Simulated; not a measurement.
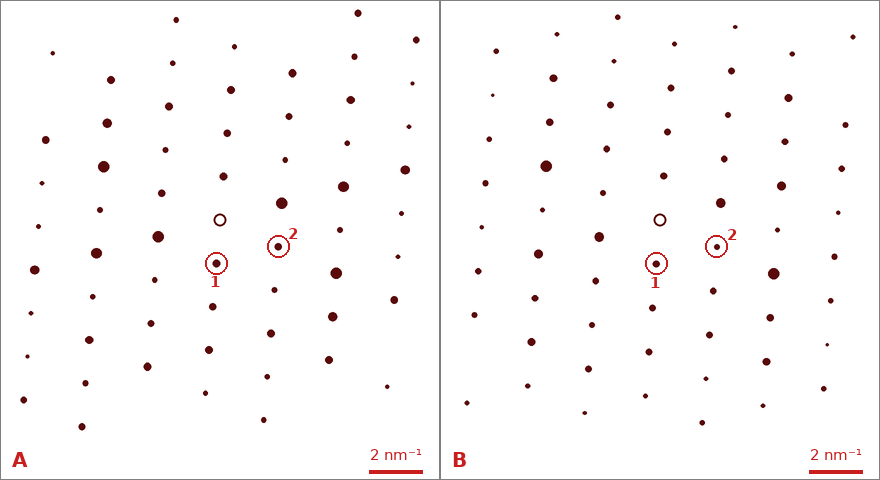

Kinematic electron diffraction patterns (300 kV, B = 0.5 Å², same scale) along [011] of the run's own cell, for the start and the end of one relaxation of Rb2IrCl6 with DFT, PAW plane waves, r2scan. k mesh 5×5×6. The start is a generated model structure, and the relaxation ends in the nearest stationary point of its symmetry, not necessarily the ground state. Spot 1 is -1 0 0 and spot 2 is -1 -1 1 in both.

Start structure:

```yaml
crystal:
  lattice:
    - [3.51195, 6.08288, 0.00000]
    - [-3.51195, 6.08288, 0.00000]
    - [0.00000, 0.00000, 5.63848]
  atoms:
    - { symbol: Ir, position: [0.00000, 0.00000, 0.50000] }
    - { symbol: Rb, position: [0.66670, 0.66660, 0.20338] }
    - { symbol: Rb, position: [0.33330, 0.33340, 0.79662] }
    - { symbol: Cl, position: [0.15652, 0.15648, 0.27980] }
    - { symbol: Cl, position: [0.68700, 0.15652, 0.27980] }
    - { symbol: Cl, position: [0.15648, 0.68700, 0.27980] }
    - { symbol: Cl, position: [0.31300, 0.84352, 0.72020] }
    - { symbol: Cl, position: [0.84352, 0.84348, 0.72020] }
    - { symbol: Cl, position: [0.84348, 0.31300, 0.72020] }
```

### Which pattern belongs to the start structure, and which to the relaxed one?

A is the start: its cell gives d(1) = 6.083 Å, d(2) = 4.135 Å and an angle of 70.1°. B is the relaxed structure, with d(1) = 5.995 Å (-1.5 %), d(2) = 4.199 Å (+1.5 %) and 69.5°.

### Name reflections whose intensity changes strongly on relaxation.

1 1 -1 goes from 17 to 5.2 % of the strongest spot; 3 2 -2 goes from 53 to 18 % of the strongest spot; 1 -2 2 goes from 3 to 9.8 % of the strongest spot.

### What did the relaxation do to the structure and the energy?

The volume changed by +1.3 % to 27.12 Å³ an atom; with the mean shift removed, the atoms moved by up to 0.28 Å relative to the cell; the space group stayed P-3m1 (No. 164); the free energy fell by 33 meV an atom. Relaxed cell: a = 6.922 Å, b = 6.922 Å, c = 5.883 Å, α = 90.00°, β = 90.00°, γ = 60.00°.

Time and hardware: the run behind this (9 atoms in its input) took 3 min (wall time) on 2 threads of Arm Neoverse V2. Launch command: `dft run input.yaml --threads 2 --pin off --max-ram 3584MiB --backend cpu --events-out ev --progress --plain --runs-dir out`. The host was shared, so the time is rough. The program was a development build.
